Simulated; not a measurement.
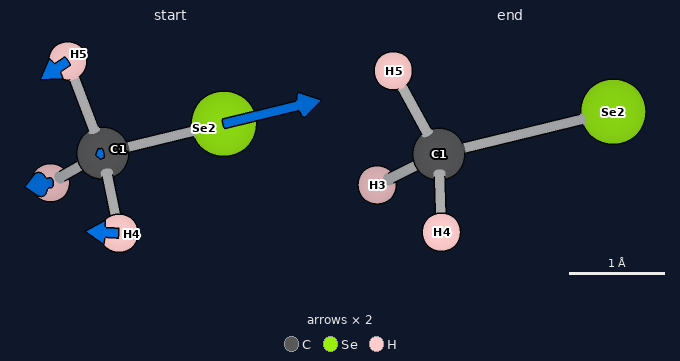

The structure of CH₃Se (charge −1) before (left) and after (right) a relaxation, at one scale. The blue arrows give the displacements, 2 times their true length.

The picture is a ball-and-stick view, seen at a tilt.

Method: RKS PBE-D4/def2-SVPD. Set-up: force threshold 0.03 eV/Å; at most 250 steps.

### Describe what moved and what it gained.

The atom that moves furthest after the best rigid fit is Se2 (0.57 Å). By element the largest moves are Se 0.57 Å, H 0.19 Å, C 0.05 Å. Among the contacts that change: Se2–H3 1.992 → 2.610 Å, C1–Se2 1.386 → 1.997 Å, C1–H3 1.138 → 1.109 Å. Bond angles that change, for instance: Se2–C1–H3 103.8° → 111.1°, H3–C1–H4 114.5° → 107.8°. After 5 geometry steps the energy has fallen by 8.951 eV. The largest force component goes from 30 to 0.016 eV/Å.

Run time: the run behind this (5 atoms in its input) needed 6.5 s of wall time on 2 threads of Arm Neoverse V2. The host was shared, so the time is rough. The program was a development build.
